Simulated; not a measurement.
# F$_{3}$HSSi: what the fields show

```xyz
6

Si    0.1048   -0.3740    0.2704
F     0.7978   -1.7614    0.0178
S     0.0738    0.6603   -1.5447
H    -0.5433    1.7207   -0.9922
F    -1.3339   -0.6316    0.8535
F     0.9007    0.3859    1.3952
```

The reactant side of a reaction path; geometry: PBE0-D4/def2-TZVP.

Computed with RKS PBE0-D4/def2-TZVPP.

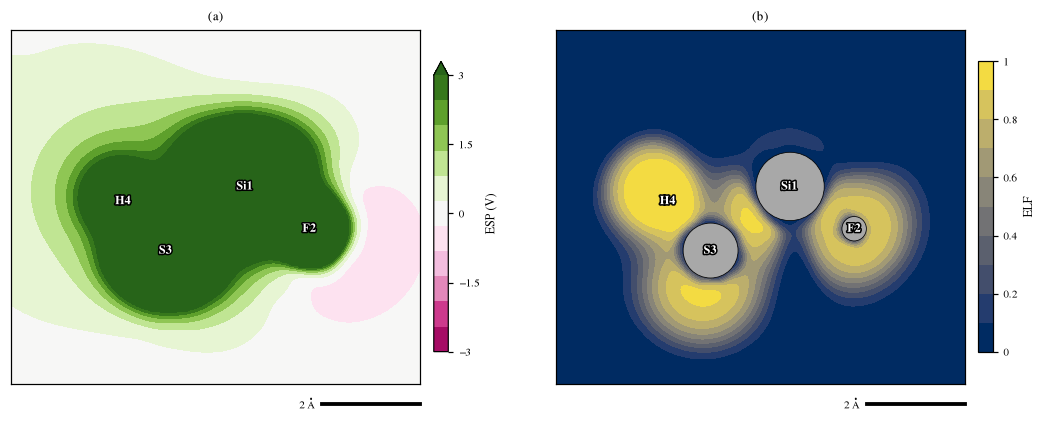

Figure 1. (a) molecular electrostatic potential; (b) electron localisation function on the plane of atoms Si1, S3 and H4. Grey discs cover the atomic cores in the ELF map.

Question: What do the fields say about this system?

Answer:
- Atoms in the plane: Si, F, S and H.
- Si–F (1.57 Å): the ELF peaks at about 0.85 in the valence shell of F, 0.6 Å from its nucleus, and is about 0.55 at the midpoint.
- Si–S (2.09 Å): the ELF peaks at about 0.95 between the atoms (localised, covalent bonding).
- S–H (1.35 Å): the ELF climbs to about 1 towards the hydrogen, as it does in any bond to H.
- The ELF also peaks beside S3 and F2, away from the bonds: lone-pair regions.
- In this plane, outside the dense part of the molecule, the potential is most negative (−0.5 V) near F2.

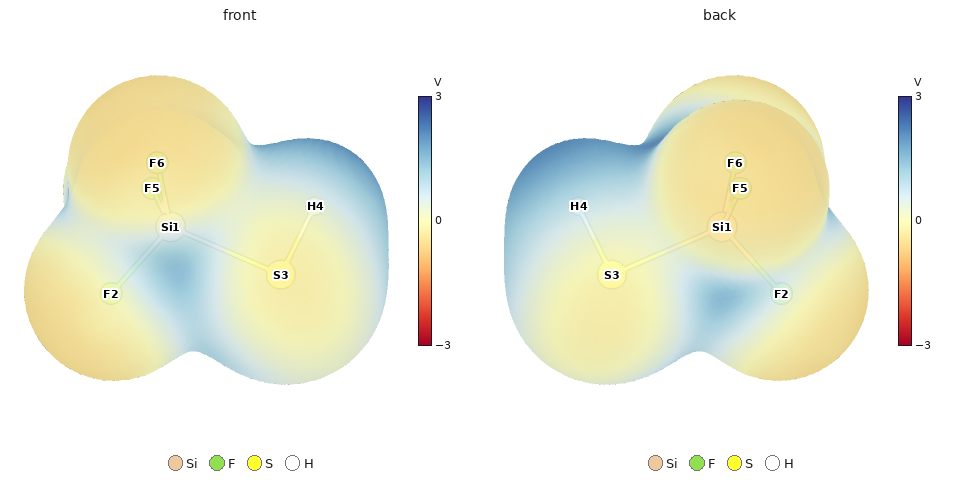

Figure 2. The molecular electrostatic potential painted on the density surface at 0.002 e/bohr³, seen from the front and from behind; red is negative and blue positive.

Question: Where is the surface potential most negative and most positive?

Answer: The most negative region (about −0.5 V, or −12 kcal/mol for a unit charge) lies over F2, F5 and F6, the most positive (about +2.1 V, or +48 kcal/mol for a unit charge) over Si1 and H4.

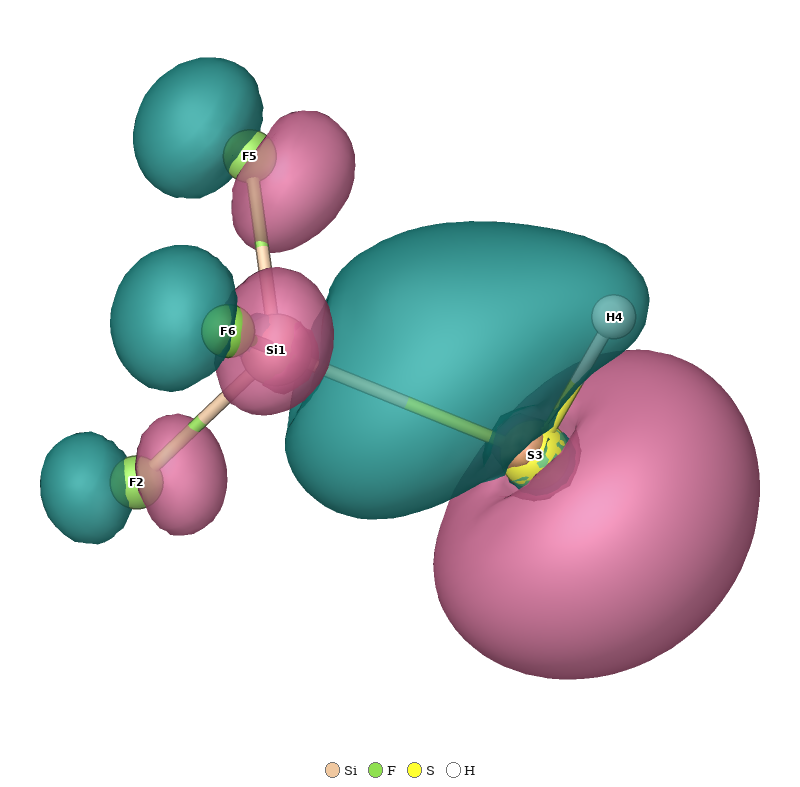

Figure 3. The HOMO−1 at ±0.1 Å⁻³ᐟ² (teal and pink are the two phases), seen at a tilt.

Question: Where does this orbital lie, and at what energy?

Answer: Its weight (Hirshfeld) is mainly on S3 (about 70 %) and Si1 (about 15 %); largely a lone pair of S3. Its energy is −10.56 eV.

Time and hardware: the PBE0-D4/def2-TZVPP run behind this (6 atoms in its input) took 1.7 s of wall time on 4 threads of Arm Neoverse V1. The command was `dft run in.yaml --threads 4 --pin off --events-out ev --progress --plain --max-ram 9574MiB`. The host was shared, so the time is rough. The program was a development build.
